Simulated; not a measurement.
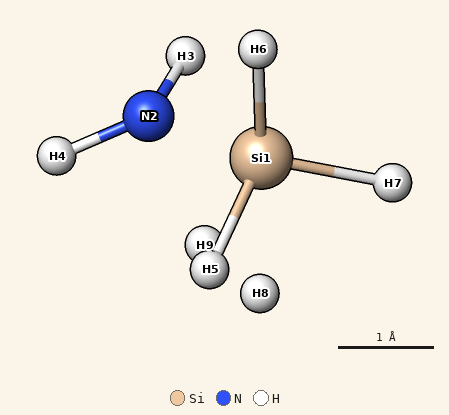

**Figure 1.** The starting structure (ball-and-stick view, seen at a tilt; atoms are numbered from 1 in the order of the input). Bond lengths as drawn: H–N 1.06 Å and H–Si 1.46 Å.

**SiNH$_{7}$: geometry relaxation**

SiNH$_{7}$, computed with RKS PBE0-D4/def2-SVP.

The input holds or restrains some coordinates. It belongs to a series of runs on one base structure; here: pulled along the bonds that form and break, towards end A. Figures and captions count atoms from 1; the log counts them from 0 in places.

### Input
```yaml
crystal:
  periodic: [false, false, false]
  atoms:
    - { symbol: Si, position_ang: [0.0, 0.0, 0.0] }
    - { symbol: "N", position_ang: [0.0, 0.0, 2.17] }
    - { symbol: H, position_ang: [-0.877, -0.2713, 2.7] }
    - { symbol: H, position_ang: [0.877, 0.2713, 2.7] }
    - { symbol: H, position_ang: [1.3768, 0.0, -0.4862] }
    - { symbol: H, position_ang: [-0.6877, 1.1914, -0.4862] }
    - { symbol: H, position_ang: [-0.6877, -1.1914, -0.4862] }
    - { symbol: H, position_ang: [0.9186, -1.3949, 0.555] }
    - { symbol: H, position_ang: [0.7292, -1.1073, 1.5131] }
basis:
  gaussian: { orbitals: def2-SVP }
hamiltonian:
  xc: pbe0
  dispersion: d4
relax:
  f_tol: 0.15
  max_steps: 25
  restrain:
    - { distance: [0, 7], at: 2.66, k: 30.0 }
    - { distance: [8, 1], at: 2.26, k: 30.0 }
    - { distance: [0, 1], at: 1.82, k: 30.0 }
    - { distance: [8, 7], at: 0.66, k: 30.0 }
```

Run on 1 thread of Intel Xeon @ 2.90GHz (Ice Lake), 32 GiB of memory available, shared host.

Launched with:
```bash
dft run input.yaml --threads 1 --pin off --max-ram 2048MiB --backend cpu --events-out ev --progress --plain --runs-dir out
```

### The program's output
```
The last accepted step is kept in [file] (removed where the run ends without a failure and the disk answers)
Engine: dft, x86_64-unknown-linux-gnu
Functional definition: PBE0
  parameter a = 0.25
  parameter kappa = 0.804
  parameter beta = 0.06672455060314922
  exchange = (1 - a)*pbe_x(kappa = kappa, mu = beta*pi^2/3) + a*exact_x
  correlation = pbe_c(beta = beta)
722 factors; integrals over basis functions are off by at most 3.4e-4 eV
mean field evaluation 1: about -9465.0912 eV, gradient 4.4e1 eV
mean field evaluation 2: about -9455.5072 eV, gradient 7.4e1 eV
mean field evaluation 4: about -9469.1041 eV, gradient 1.2e0 eV
mean field evaluation 8: about -9469.1103 eV, gradient 9.3e-3 eV
mean field -9469.11028291 eV, -347.9833845036 hartree, gradient 6.0e-5 eV, S^2 0.000000; 0 other end points of the search recorded, 0 dependent functions left out
the calculation of the forces begins
reference -9469.11030825 eV, -347.9833854348 hartree; 14, 14 occupied and 53, 53 virtual orbitals, 722 factors
relax step   1: F+E_penalty+E_count = -9469.21581472 eV  Δ(F+E_penalty+E_count) = +0.000e0 eV  max|allowed force component| = 2.773e0 eV/Å  E_restraint = 25.04532833 eV  max|allowed force component, restraints' pulls added| = 2.216e1 eV/Å  Δτ_max = 0.0000 Å  (21 SCF iters, accepted)
  distance Si 0 - H 7 = 1.7600 Å
  distance H 8 - N 1 = 1.4796 Å
  distance Si 0 - N 1 = 2.1700 Å
  distance H 8 - H 7 = 1.0181 Å
these checks for a lower state are left out or cut short: starts, cluster_reference, orbital_swaps, neighbouring_geometries, increment
722 factors; integrals over basis functions are off by at most 4.2e-4 eV
mean field evaluation 16: about -9469.9134 eV, gradient 1.5e-2 eV
mean field -9469.91128189 eV, -348.0128206732 hartree, gradient 2.3e-5 eV, S^2 0.000000; 0 other end points of the search recorded, 0 dependent functions left out
[... from here on the field's lines of each further geometry are left out, up to the last ...]
relax step   2: F+E_penalty+E_count = -9470.01068794 eV  Δ(F+E_penalty+E_count) = -7.949e-1 eV  max|allowed force component| = 3.514e0 eV/Å  E_restraint = 11.43782650 eV  max|allowed force component, restraints' pulls added| = 1.495e1 eV/Å  Δτ_max = 0.1948 Å  (27 SCF iters, accepted)
relax step   3: F+E_penalty+E_count = -9470.56948851 eV  Δ(F+E_penalty+E_count) = -5.588e-1 eV  max|allowed force component| = 3.883e0 eV/Å  E_restraint = 2.85419721 eV  max|allowed force component, restraints' pulls added| = 9.375e0 eV/Å  Δτ_max = 0.1947 Å  (26 SCF iters, accepted)
relax step   4: F+E_penalty+E_count = -9471.36109760 eV  Δ(F+E_penalty+E_count) = -7.916e-1 eV  max|allowed force component| = 2.287e0 eV/Å  E_restraint = 0.35300495 eV  max|allowed force component, restraints' pulls added| = 4.094e0 eV/Å  Δτ_max = 0.1949 Å  (25 SCF iters, accepted)
relax step   5: F+E_penalty+E_count = -9472.03297057 eV  Δ(F+E_penalty+E_count) = -6.719e-1 eV  max|allowed force component| = 1.471e0 eV/Å  E_restraint = 0.07704273 eV  max|allowed force component, restraints' pulls added| = 1.259e0 eV/Å  Δτ_max = 0.1947 Å  (25 SCF iters, accepted)
relax step   6: F+E_penalty+E_count = -9472.00732379 eV  Δ(F+E_penalty+E_count) = +2.565e-2 eV  max|allowed force component| = 1.620e0 eV/Å  E_restraint = 0.07758083 eV  max|allowed force component, restraints' pulls added| = 7.066e-1 eV/Å  Δτ_max = 0.1609 Å  (24 SCF iters, rejected (line search))
relax step   7: F+E_penalty+E_count = -9472.07351590 eV  Δ(F+E_penalty+E_count) = -4.055e-2 eV  max|allowed force component| = 1.185e0 eV/Å  E_restraint = 0.08485595 eV  max|allowed force component, restraints' pulls added| = 3.757e-1 eV/Å  Δτ_max = 0.0779 Å  (21 SCF iters, accepted)
relax step   8: F+E_penalty+E_count = -9472.07942787 eV  Δ(F+E_penalty+E_count) = -5.912e-3 eV  max|allowed force component| = 1.377e0 eV/Å  E_restraint = 0.07876255 eV  max|allowed force component, restraints' pulls added| = 9.462e-2 eV/Å  Δτ_max = 0.0966 Å  (22 SCF iters, accepted)
relax step   9: F+E_penalty+E_count = -9472.09089690 eV  Δ(F+E_penalty+E_count) = -1.147e-2 eV  max|allowed force component| = 1.332e0 eV/Å  E_restraint = 0.08463910 eV  max|allowed force component, restraints' pulls added| = 2.738e-1 eV/Å  Δτ_max = 0.0709 Å  (22 SCF iters, accepted)
relax step  10: F+E_penalty+E_count = -9472.03771898 eV  Δ(F+E_penalty+E_count) = +5.318e-2 eV  max|allowed force component| = 1.596e0 eV/Å  E_restraint = 0.10658451 eV  max|allowed force component, restraints' pulls added| = 2.268e0 eV/Å  Δτ_max = 0.1963 Å  (26 SCF iters, rejected (line search))
relax step  11: F+E_penalty+E_count = -9472.10239378 eV  Δ(F+E_penalty+E_count) = -1.150e-2 eV  max|allowed force component| = 1.451e0 eV/Å  E_restraint = 0.08196630 eV  max|allowed force component, restraints' pulls added| = 2.254e-1 eV/Å  Δτ_max = 0.0592 Å  (22 SCF iters, accepted)
relax step  12: F+E_penalty+E_count = -9472.12564153 eV  Δ(F+E_penalty+E_count) = -2.325e-2 eV  max|allowed force component| = 1.505e0 eV/Å  E_restraint = 0.08199499 eV  max|allowed force component, restraints' pulls added| = 6.969e-1 eV/Å  Δτ_max = 0.1000 Å  (26 SCF iters, accepted)
relax step  13: F+E_penalty+E_count = -9472.12607746 eV  Δ(F+E_penalty+E_count) = -4.359e-4 eV  max|allowed force component| = 1.497e0 eV/Å  E_restraint = 0.08072720 eV  max|allowed force component, restraints' pulls added| = 1.248e0 eV/Å  Δτ_max = 0.1437 Å  (26 SCF iters, accepted)
the calculation of the forces begins
reference -9472.04472650 eV, -348.0912233163 hartree; 14, 14 occupied and 53, 53 virtual orbitals, 722 factors
relax step  14: F+E_penalty+E_count = -9472.14318716 eV  Δ(F+E_penalty+E_count) = -1.711e-2 eV  max|allowed force component| = 1.540e0 eV/Å  E_restraint = 0.07154493 eV  max|allowed force component, restraints' pulls added| = 5.161e-2 eV/Å  Δτ_max = 0.0513 Å  (21 SCF iters, accepted)
  distance Si 0 - H 7 = 2.6709 Å
  distance H 8 - N 1 = 2.2663 Å
  distance Si 0 - N 1 = 1.7871 Å
  distance H 8 - H 7 = 0.7194 Å
722 factors; integrals over basis functions are off by at most 5.2e-4 eV
mean field evaluation 96: about -9471.9997 eV, gradient 4.0e0 eV
```

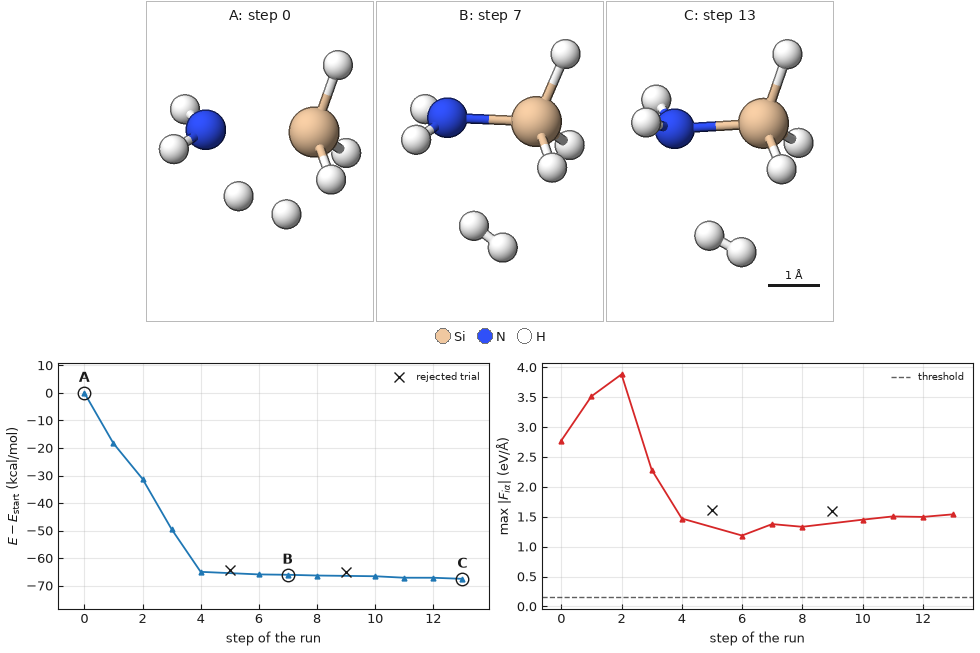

**Figure 2.** Frames of the restrained relaxation (ball-and-stick view, seen at a tilt) above the curves, on which the letters mark them (the first geometry is step 0 here and step 1 in the log).

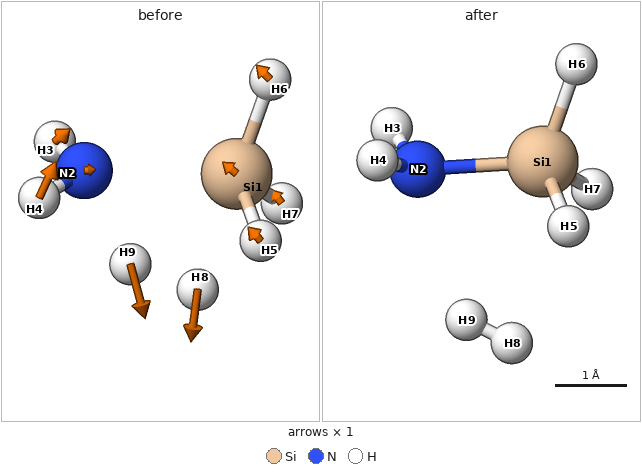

**Figure 3.** Before (left) and after (right) the restrained relaxation, at one scale (ball-and-stick view, seen at a tilt). The orange arrows give the displacements, at true length. Over 13 geometry steps the energy falls by 67.5 kcal/mol. Largest force component: 2.8 eV/Å at the start, 1.5 eV/Å at the end. The line search rejected the trial steps at points 5, 9 (counted from 0) and went back. The largest move after the best rigid fit is that of H9, 0.84 Å. By element the largest moves are H 0.84 Å, Si 0.27 Å, N 0.18 Å. Among the contacts that change: Si1–N2 2.170 → 1.787 Å, H8–H9 1.018 → 0.719 Å, N2–H3 1.060 → 1.017 Å, Si1–H6 1.459 → 1.500 Å. New bonds form: H8–H9 (1.02 → 0.72 Å). Among the angles that change: H3–N2–H4 120.0° → 109.5°, H5–Si1–H6 109.5° → 107.5°. (Atoms are counted from 1 in the order of the input.)

```
mean field -9472.04470183 eV, -348.0912224097 hartree, gradient 2.2e-5 eV, S^2 0.000000; 1 other end points of the search recorded, 0 dependent functions left out
the calculation of the forces begins
reference -9472.04472650 eV, -348.0912233163 hartree; 14, 14 occupied and 53, 53 virtual orbitals, 722 factors
Total energy: -9472.14321182 eV, -348.0948425853 hartree
Atom 0 at    -0.079896     0.148765     0.206378 Å, force    -0.076835     0.174901     0.919444 eV/Å
Atom 1 at    -0.012872     0.033600     1.988483 Å, force    -0.138475     0.199844    -0.949360 eV/Å
Atom 2 at    -0.914026    -0.022715     2.456276 Å, force     0.040297     0.021772     0.028049 eV/Å
Atom 3 at     0.562877     0.736102     2.445173 Å, force    -0.041386    -0.002587     0.026759 eV/Å
Atom 4 at     1.316938     0.212113    -0.307599 Å, force     0.005170     0.018341    -0.013449 eV/Å
Atom 5 at    -0.800171     1.364795    -0.297119 Å, force    -0.014077     0.019638    -0.014947 eV/Å
Atom 6 at    -0.795584    -1.043848    -0.327210 Å, force    -0.020798    -0.006240    -0.001031 eV/Å
Atom 7 at     1.271787    -2.104168     0.686952 Å, force     0.589755    -0.956764    -1.535563 eV/Å
Atom 8 at     1.100147    -1.826844     1.328167 Å, force    -0.343651     0.531096     1.540098 eV/Å
Dipole moment:    -0.104273     0.199054     0.193299 e Å
```

### Trajectory as extended XYZ (Å, eV, eV/Å), 14 frames, from step=1 to step=14
```
9
Properties=species:S:1:pos:R:3:forces:R:3 step=1 energy=-9469.21581
Si    0.0000    0.0000    0.0000    0.7349  -0.5050   2.7733
N     0.0000    0.0000    2.1700    0.1437  -0.3280  -1.5365
H    -0.8770   -0.2713    2.7000    1.6766   0.7588  -0.5295
H     0.8770    0.2713    2.7000   -1.9003   0.0921  -0.5702
H     1.3768    0.0000   -0.4862    0.4390   0.8639  -0.6194
H    -0.6877    1.1914   -0.4862   -0.5647   0.8614   0.2654
H    -0.6877   -1.1914   -0.4862   -0.7487  -0.1962  -0.2667
H     0.9186   -1.3949    0.5550    0.6201  -1.0119   2.1426
H     0.7292   -1.1073    1.5131   -0.4008  -0.5351  -1.6589
9
Properties=species:S:1:pos:R:3:forces:R:3 step=2 energy=-9470.01069
Si   -0.0609    0.0972    0.0445    1.5820  -2.2669   3.5144
N    -0.0526    0.0969    2.1400    0.2867   0.6078  -1.6196
H    -0.8680   -0.2646    2.6960    1.2804   0.6485  -0.7999
H     0.8541    0.2722    2.6894   -2.1395  -0.2332  -1.2036
H     1.3654    0.0113   -0.4861   -0.5606   0.6386   0.2236
H    -0.7025    1.2155   -0.4886   -1.1432   1.8921  -0.4664
H    -0.6904   -1.1795   -0.4830   -0.1926   0.5682   0.3229
H     1.0068   -1.5295    0.6648    0.5051  -0.7786   0.9880
H     0.7973   -1.2216    1.4025    0.3817  -1.0765  -0.9593
9
Properties=species:S:1:pos:R:3:forces:R:3 step=3 energy=-9470.56949
Si   -0.1271    0.1974    0.1256    2.4856  -3.8828   2.9634
N    -0.1143    0.2248    2.0948    0.7843   0.1900  -0.8821
H    -0.8530   -0.2549    2.6749    1.0695   0.6621  -1.1772
H     0.8177    0.2653    2.6582   -2.2915  -0.0713  -1.7022
H     1.3413    0.0185   -0.4681   -1.2095   0.7719   0.7426
H    -0.7264    1.2553   -0.5040   -1.4206   2.3880  -0.8511
H    -0.6851   -1.1593   -0.4674   -0.0776   1.2162   0.7012
H     1.1001   -1.6739    0.7298    1.1011  -1.6661  -1.9460
H     0.8961   -1.3754    1.3357   -0.4414   0.3920   2.1514
9
Properties=species:S:1:pos:R:3:forces:R:3 step=4 energy=-9471.36110
Si   -0.1442    0.2246    0.1926    1.5352  -2.2873   0.8957
N    -0.1429    0.2954    2.0420    0.7113  -0.4257  -0.0073
H    -0.8303   -0.2370    2.6276    0.6137   0.6498  -1.1429
H     0.7673    0.2711    2.6022   -1.5728   0.2124  -1.4800
H     1.2939    0.0514   -0.4314   -0.9192   0.6921   0.7974
H    -0.7622    1.3136   -0.5153   -0.6338   0.9921  -0.0575
H    -0.6912   -1.1089   -0.4340   -0.1601   1.0001   0.7470
H     1.2035   -1.8341    0.7699    1.0361  -1.5419  -1.7393
H     0.9552   -1.4783    1.3260   -0.6103   0.7083   1.9868
9
Properties=species:S:1:pos:R:3:forces:R:3 step=5 energy=-9472.03297
Si   -0.1123    0.1907    0.1497   -0.2402   0.2212   1.1048
N    -0.1280    0.2797    1.9288    0.2865  -0.2705   0.2542
H    -0.8239   -0.2214    2.5004    0.3006   0.3687  -0.6365
H     0.7495    0.3080    2.4776   -0.6776   0.1208  -0.7254
H     1.2909    0.2180   -0.3306    0.1437   0.0220  -0.0209
H    -0.8096    1.3567   -0.4604   -0.0888   0.1093  -0.0037
H    -0.8115   -1.0349   -0.3379   -0.0052  -0.0442  -0.0232
H     1.2820   -1.9707    0.8421    0.8690  -1.1815  -1.4198
H     1.0120   -1.6283    1.4099   -0.5879   0.6543   1.4705
9
Properties=species:S:1:pos:R:3:forces:R:3 step=6 energy=-9472.00732 accepted=F
Si   -0.1024    0.2021    0.1770    0.1724   0.6856   0.6026
N    -0.0670    0.3452    1.9532   -0.4809   0.1681  -1.6203
H    -0.8093   -0.2203    2.3401    0.0853  -0.0544   0.7066
H     0.8290    0.2434    2.4067   -0.0196  -0.1690   0.2601
H     1.2973    0.3462   -0.3208   -0.0005  -0.0213  -0.0480
H    -0.9169    1.3140   -0.4049   -0.0281  -0.0245   0.0094
H    -0.6880   -1.0758   -0.3239   -0.0660  -0.0397   0.0218
H     1.1893   -2.0168    0.9014    0.7869  -1.1598  -1.2241
H     0.9171   -1.6402    1.4507   -0.4496   0.6151   1.2918
9
Properties=species:S:1:pos:R:3:forces:R:3 step=7 energy=-9472.07352
Si   -0.1024    0.1970    0.1484   -0.2216   0.3610   0.9899
N    -0.1090    0.2702    1.9301   -0.0313  -0.0278  -0.6684
H    -0.8261   -0.2244    2.4636    0.2648   0.2125  -0.2137
H     0.7665    0.3258    2.4511   -0.3200   0.0177  -0.2163
H     1.3120    0.2625   -0.3420   -0.1222   0.0221   0.0593
H    -0.8599    1.3628   -0.4280    0.0973  -0.1195   0.0297
H    -0.7750   -1.0465   -0.3516    0.0527   0.0582   0.0100
H     1.2199   -2.0136    0.8614    0.6095  -1.0841  -1.1759
H     1.0231   -1.6359    1.4465   -0.3292   0.5598   1.1854
9
Properties=species:S:1:pos:R:3:forces:R:3 step=8 energy=-9472.07943
Si   -0.1010    0.1918    0.1536   -0.1645   0.3063   1.1319
N    -0.0950    0.2420    1.9336   -0.1672   0.0888  -1.1437
H    -0.8078   -0.2170    2.4867    0.0171   0.0544  -0.0076
H     0.7515    0.4211    2.4563   -0.0011   0.0145  -0.0056
H     1.3100    0.2812   -0.3206    0.0083   0.0041  -0.0024
H    -0.8547    1.3473   -0.4276   -0.0021   0.0026  -0.0093
H    -0.7537   -1.0531   -0.3576    0.0067   0.0251   0.0180
H     1.2318   -2.0206    0.8352    0.8033  -1.1013  -1.3584
H     0.9681   -1.6949    1.4198   -0.5006   0.6055   1.3770
9
Properties=species:S:1:pos:R:3:forces:R:3 step=9 energy=-9472.09090
Si   -0.0969    0.1806    0.1617   -0.1675   0.3067   1.2106
N    -0.0901    0.2105    1.9406    0.1570   0.1547  -1.1835
H    -0.8270   -0.1766    2.5097   -0.0963  -0.0013   0.0695
H     0.7295    0.4869    2.4707   -0.1723  -0.0234  -0.0847
H     1.3145    0.2829   -0.2987    0.0562  -0.0037  -0.0266
H    -0.8456    1.3334   -0.4233   -0.0503   0.0640  -0.0304
H    -0.7449   -1.0607   -0.3534   -0.0173  -0.0138  -0.0009
H     1.2181   -2.0572    0.7932    0.6926  -1.1029  -1.2857
H     0.9916   -1.7020    1.3790   -0.4021   0.6197   1.3317
9
Properties=species:S:1:pos:R:3:forces:R:3 step=10 energy=-9472.03772 accepted=F
Si   -0.0886    0.1602    0.1753   -0.1660   0.2290   1.2182
N    -0.0602    0.0993    1.9515    0.9498   1.1901   1.0639
H    -0.8769   -0.0640    2.5661    0.5930   0.1518  -0.7953
H     0.6693    0.6713    2.5009   -1.5962  -1.2009  -1.3845
H     1.3226    0.2940   -0.2600    0.1344  -0.0238  -0.0736
H    -0.8337    1.3114   -0.4049   -0.1295   0.1883  -0.0360
H    -0.7270   -1.0697   -0.3584   -0.0550  -0.0892  -0.0458
H     1.1997   -2.1277    0.6937    0.4622  -0.8790  -1.0361
H     1.0441   -1.7770    1.3153   -0.1927   0.4336   1.0891
9
Properties=species:S:1:pos:R:3:forces:R:3 step=11 energy=-9472.10239
Si   -0.0957    0.1816    0.1628   -0.1714   0.2170   1.2077
N    -0.0730    0.1542    1.9405    0.0101   0.1211  -0.9903
H    -0.8552   -0.1273    2.5205    0.0574   0.0954  -0.1173
H     0.7048    0.5288    2.4736   -0.1640   0.0071  -0.0921
H     1.3165    0.2781   -0.3047    0.0035   0.0086   0.0001
H    -0.8480    1.3416   -0.4136   -0.0038   0.0401   0.0095
H    -0.7531   -1.0521   -0.3578   -0.0111  -0.0157  -0.0148
H     1.2228   -2.0609    0.7703    0.6639  -1.0770  -1.4506
H     1.0301   -1.7462    1.3879   -0.3847   0.6034   1.4477
9
Properties=species:S:1:pos:R:3:forces:R:3 step=12 energy=-9472.12564
Si   -0.0910    0.1705    0.1770   -0.1498   0.1982   1.0350
N    -0.0498    0.0921    1.9530   -0.1693   0.1944  -0.5125
H    -0.8870   -0.0634    2.5191    0.2887   0.1100  -0.3497
H     0.6516    0.6133    2.4780   -0.2140  -0.0686  -0.2191
H     1.3208    0.2567   -0.3023   -0.0533   0.0126   0.0162
H    -0.8356    1.3488   -0.3853    0.0312  -0.0065   0.0452
H    -0.7670   -1.0516   -0.3488   -0.0004   0.0137  -0.0054
H     1.2421   -2.0787    0.7271    0.6269  -1.0117  -1.5051
H     1.0651   -1.7898    1.3618   -0.3599   0.5579   1.4955
9
Properties=species:S:1:pos:R:3:forces:R:3 step=13 energy=-9472.12608
Si   -0.0790    0.1466    0.2025   -0.1349   0.2509   0.8284
N    -0.0217    0.0441    1.9798    0.1075   0.9246   0.1603
H    -0.9041   -0.0075    2.5042    0.3325  -0.0484  -0.4120
H     0.5801    0.7380    2.4737   -0.5418  -0.7132  -0.6520
H     1.3273    0.2416   -0.2856   -0.0290  -0.0107  -0.0081
H    -0.8148    1.3417   -0.3358    0.0016  -0.0029   0.0362
H    -0.7681   -1.0632   -0.3325    0.0021   0.0253   0.0079
H     1.2651   -2.1156    0.6720    0.6324  -0.9513  -1.4579
H     1.0643   -1.8280    1.3012   -0.3705   0.5258   1.4971
9
Properties=species:S:1:pos:R:3:forces:R:3 step=14 energy=-9472.14319
Si   -0.0799    0.1488    0.2064   -0.0768   0.1749   0.9194
N    -0.0129    0.0336    1.9885   -0.1385   0.1998  -0.9494
H    -0.9140   -0.0227    2.4563    0.0403   0.0218   0.0280
H     0.5629    0.7361    2.4452   -0.0414  -0.0026   0.0268
H     1.3169    0.2121   -0.3076    0.0052   0.0183  -0.0134
H    -0.8002    1.3648   -0.2971   -0.0141   0.0196  -0.0149
H    -0.7956   -1.0438   -0.3272   -0.0208  -0.0062  -0.0010
H     1.2718   -2.1042    0.6870    0.5898  -0.9568  -1.5356
H     1.1001   -1.8268    1.3282   -0.3437   0.5311   1.5401
```

### Key numbers

| quantity | value |
| --- | --- |
| outcome | converged under the restraints of the input |
| total energy | −9472.1432 eV |
| mean-field energy | −9472.0447 eV |
| largest force (length of the vector) at the end, held atoms and coordinates included | 1.903 eV/Å |
| wall time | 21 s |
| peak memory | 0.13 GiB |
